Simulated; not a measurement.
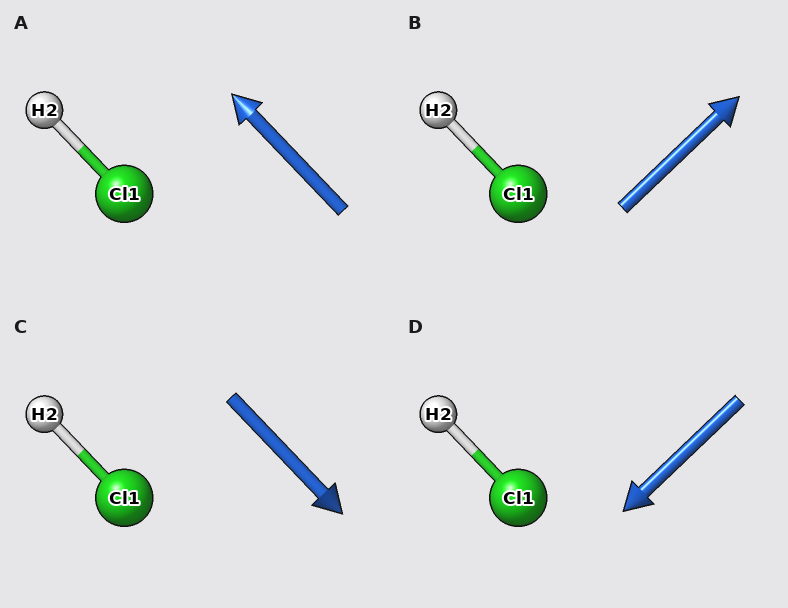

The same molecule four times, each with an arrow. Computed geometry: PBE0-D4/def2-TZVP optimisation. No frequency run is at hand to confirm it as a minimum. Properties computed with RKS PBE0-D4/def2-TZVP.

Question: Which arrow points along the dipole moment, from the negative to the positive end?

Answer: A. The dipole moment is 1.26 D; it points from the side of Cl1 to the side of H2 (the outermost atoms at the two ends).

Run time: the PBE0-D4/def2-TZVP relaxation behind this (2 atoms in its input) took 0.65 s of wall time on 2 threads of Arm Neoverse V2. The host was shared with other jobs. The program was a development build.
